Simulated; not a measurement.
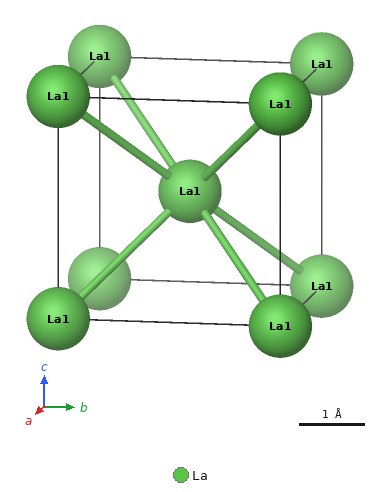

Fig. 1: The input geometry (ball-and-stick view of the cell 2 times as large as that of the calculation, set on its symmetry axes, seen slightly off an axis; atoms are numbered from 1 in the order of the input). An atom can appear more than once, as a periodic image.

Single-point calculation, with input and output: La

System: La (Im-3m, 1 atom in the cell).
Method: DFT, LDA, all-electron LAPW, no spin polarisation.

Figures and captions count atoms from 1; the log counts them from 0 in places.

### Input
```yaml
crystal:
  lattice:
    - [-1.7524889621, 1.7524889621, 1.7524889621]
    - [1.7524889621, -1.7524889621, 1.7524889621]
    - [1.7524889621, 1.7524889621, -1.7524889621]
  atoms:
    - { symbol: La, position: [0.0, 0.0, 0.0] }
kpoints:
  mp_grid: { grid: [15, 15, 15] }
scf:
  occupations: { method: fermi_dirac, width: 0.08 }
hamiltonian:
  xc: lda
  pseudopotentials: { kind: all_electron, lapw: { basis_error: 0.001 } }
output:
  forces: true
  stress: true
  eigenvalues: true
  populations: true
accuracy: low
```

Run on 1 thread of Arm Neoverse V1, 112 GiB of memory available, shared host.

Launched with:
```bash
dft run input.yaml --threads 1 --pin off --max-ram 2048MiB --backend cpu --events-out ev --progress --plain --runs-dir out
```

### Output
```
La: projections on atomic orbitals take those of the free atom 1s2 2s2 2p6 3s2 3p6 3d10 4s2 4p6 4d10 4f0 5s2 5p6 5d1 6s2, of charge +0.00 (hamiltonian.pseudopotentials.projection_atoms)
LAPW: plane waves up to 6.882 Å⁻¹, error target 1.0e-3 eV per atom; small_component_spin mean_spin; La in spheres of 1.518 Å, 29 of its electrons in bands, Dirac shells [] (how accurate: hamiltonian.pseudopotentials.lapw.basis_error, Limitations)
Engine: dft, aarch64-unknown-linux-gnu
Pseudopotentials: kind: all_electron
Pseudopotential: La, LAPW, valence charge 29, lapw/all_electron/scalar/gaussian/La, Koelling and Harmon's equation, gaussian nucleus
Functional definition: SPW92
  exchange = slater_x
  correlation = pw_c
Crystal: 1 atoms, lattice volume = 21.529 Å³
Basis set: ecut = 180.47026771448887 eV, 135 PW (Γ), exchange–correlation at level 2
Bands: 19, of which v1, the nominal top of the filled ones, is band 15 counted from 1 (14 counted from 0)
Symmetry: 48 space group operations
Space group: Im-3m (ITA 229), of the structure as read, at distance tolerance 2.8e-5 Å
k-points: 120 of 3375
Non-local potential: La, projectors of the file, none
Initial density: superposition of atomic densities (chi_scale 0.1, normalization cell)
Initial wavefunctions: plane waves of lowest kinetic energy (no species holds an atomic orbital)
Functional: x = slater, c = lda
iter 1 solved again at ethr=3.83e-6 eV; its pass at ethr=1.00e-1 eV (dr2=1.11e-3 eV) is discarded
SCF iter   1: F=—  HF=-230933.715569 eV  |F-HF|=—  |Δ(HF+E_count)|=         —  Δρ=3.21e-3  dr2=1.14e-3  ethr=3.83e-6  ⟨swp⟩=4.1  Hψ=16829  notcnv=0
preconditioner: auto → Kerker (q_TF=auto, 2.867 Å⁻¹)  [metal: Δε(μ)=0.027 eV  Ē_g=13.319 eV  σ=0.080 eV  W_gap=0.08  n_scr=12 (ndim 8)  ℏωp=24.0 eV  f_vac=0.000  D(μ)=1.81/eV (n_scr^D=18)]
SCF iter   2: F=—  HF=-230933.670085 eV  |F-HF|=—  |Δ(HF+E_count)|=   4.55e-2  Δρ=2.10e-3  dr2=6.81e-4  ethr=3.83e-6  ⟨swp⟩=3.2  Hψ=8129  notcnv=0
SCF iter   3: F=—  HF=-230933.667596 eV  |F-HF|=—  |Δ(HF+E_count)|=         —  Δρ=1.38e-3  dr2=3.28e-4  ethr=2.35e-6  ⟨swp⟩=2.0  Hψ=6950  notcnv=0
the basis was enlarged: its passes take 77.3 KiB over the memory plan, 1 of 1 planned eigensolver slots
SCF iter   4: F=—  HF=-230933.667480 eV  |F-HF|=—  |Δ(HF+E_count)|=   1.16e-4  Δρ=7.69e-4  dr2=1.21e-4  ethr=1.13e-6  ⟨swp⟩=2.0  Hψ=6946  notcnv=0
SCF iter   5: F=—  HF=-230933.667467 eV  |F-HF|=—  |Δ(HF+E_count)|=   1.27e-5  Δρ=2.26e-4  dr2=1.34e-5  ethr=4.18e-7  ⟨swp⟩=2.0  Hψ=6947  notcnv=0
iter 6 solved again at ethr=2.40e-9 eV; its pass at ethr=4.64e-8 eV (dr2=6.97e-7 eV) is discarded
SCF iter   6: F=—  HF=-230933.667467 eV  |F-HF|=—  |Δ(HF+E_count)|=   1.50e-7  Δρ=5.22e-5  dr2=6.96e-7  ethr=2.40e-9  ⟨swp⟩=2.0  Hψ=11490  notcnv=0
SCF iter   7: F=-230933.667467 eV  HF=-230933.667467 eV  |F-HF|=1.26e-8  |Δ(HF+E_count)|=   1.40e-8  Δρ=1.88e-5  dr2=7.64e-8  ethr=2.40e-9  ⟨swp⟩=2.0  Hψ=6945  notcnv=0
SCF 1 converged in 7 iterations: F = -230933.667467 eV  dr2 = 7.64e-8
SCF converged after 7 iterations
Free energy (F): -230933.667467 eV
Harris-Foulkes:  -230933.667467 eV  (|F-HF|=1.26e-8)
Internal energy: -230933.628935 eV  (E = F + TS)
E sigma→0 (E₀):  -230933.648201 eV
Entropy (-TS):   -0.038532 eV (-38.532 meV/atom)
Fermi energy:    24.702830 eV
--- Per-component energies (eV) ---
  E_band       = -2058.115715
  E_kinetic    = 246588.209699
  E_xc         = -5382.058476
  E_electrostatic = -472139.780158  (all electrons and nuclei)
  E_smearing   = -0.038532  (= −TS)
  E_closure    = 0.000000  (closes the sum)
  E_atoms      = -230928.891598  (free atoms, spherical and without spin; not in F)
  Σ components = -230933.667467   (vs F -230933.667467, Δ=0.00e0)
  Basis errors (estimates in eV, not in F): energy 4.1e-4 per atom: plane waves 3.8e-4 (2.0e-4 summed), levels above the bands 2.7e-16, relativity 2.9e-9, radial functions 3.2e-5, core shells 2.5e-12; eigenvalues (radial functions only) 8.7e-7; not estimated: angular momenta, meshes, grids; target (lapw.basis_error) 1.0e-3; muffin-tin radii La 1.518 Å
--- Forces (eV/Å), atoms counted from 1 ---
  atom   1  La    -0.00000000    -0.00000000     0.00000000
  max |Σ_I F_I| component: 7.72e-31 eV/Å
--- Stress (GPa, compression-positive) ---
       25.828818      -0.000000      -0.000000
       -0.000000      25.828818      -0.000000
       -0.000000      -0.000000      25.828818
  P = ⅓ Tr σ = 25.8288 GPa (258.288 kbar)
--- Band table (eV; the first three rows and the last of 120) ---
  k-point 0: bands = ["-232.3245", "-166.2116", "-166.2116", "-166.2116", "-70.6173", "-70.6173", "-70.6173", "-70.6126", "-70.6126", "-8.3895", "11.3143", "11.3143", "11.3143", "23.5210", "26.4226", "26.4226", "26.4226", "26.7870", "26.7870"]
  k-point 1: bands = ["-232.3245", "-166.2116", "-166.2116", "-166.2116", "-70.6173", "-70.6172", "-70.6171", "-70.6126", "-70.6126", "-8.3387", "11.0097", "11.2268", "11.3056", "23.8264", "25.9907", "26.0377", "26.4064", "26.8972", "27.1081"]
  k-point 2: bands = ["-232.3245", "-166.2116", "-166.2116", "-166.2116", "-70.6173", "-70.6170", "-70.6166", "-70.6127", "-70.6126", "-8.1915", "10.2140", "10.9890", "11.2806", "24.3156", "25.4952", "25.6784", "26.3748", "27.1328", "27.4754"]
  k-point 119: bands = ["-232.3245", "-166.2117", "-166.2117", "-166.2117", "-70.6141", "-70.6141", "-70.6136", "-70.6136", "-70.6136", "-6.0975", "7.7454", "7.8011", "7.8011", "20.7298", "20.8543", "26.9614", "27.7137", "27.7137", "27.7242"]
--- Löwdin populations: 1 site ---
  site symbol       q [e]
     0     La     56.9827
  spilling = 0.000303 (of n_electrons = 57.000000)
```

### File populations.tsv
```
# site	symbol	l	j	q
# orbitals = lowdin
# n_electrons = 57.000000
# spilling = 0.000303
# projection_atom_La: 1s2 2s2 2p6 3s2 3p6 3d10 4s2 4p6 4d10 4f0 5s2 5p6 5d1 6s2
0	La	0_1S	-	1.999997
0	La	0_2S	-	1.999889
0	La	0_3S	-	1.998483
0	La	0_4S	-	1.983525
0	La	0_5S	-	1.785555
0	La	0_6S	-	0.358831
0	La	1_2P	-	5.999999
0	La	1_3P	-	5.999936
0	La	1_4P	-	5.996752
0	La	1_5P	-	5.565355
0	La	2_3D	-	9.999991
0	La	2_4D	-	9.999135
0	La	2_5D	-	2.969188
0	La	3_4F	-	0.326105
```

### Key numbers

- outcome: converged
- space group (tolerance 0.01 Å): Im-3m (229)
- electrons in bands (core shells apart): 29
- free energy: −230933.6675 eV
- Fermi energy: 24.703 eV
- pressure: 25.83 GPa
- largest force (length of the vector): under 0.001 eV/Å
- wall time: 11 s
- peak memory: 0.28 GiB

Settings chosen away from the usual ones: accuracy = "low". These settings are looser than, or depart from, a standard set-up, so the numbers are not reference values for this system. The input asks for low accuracy.
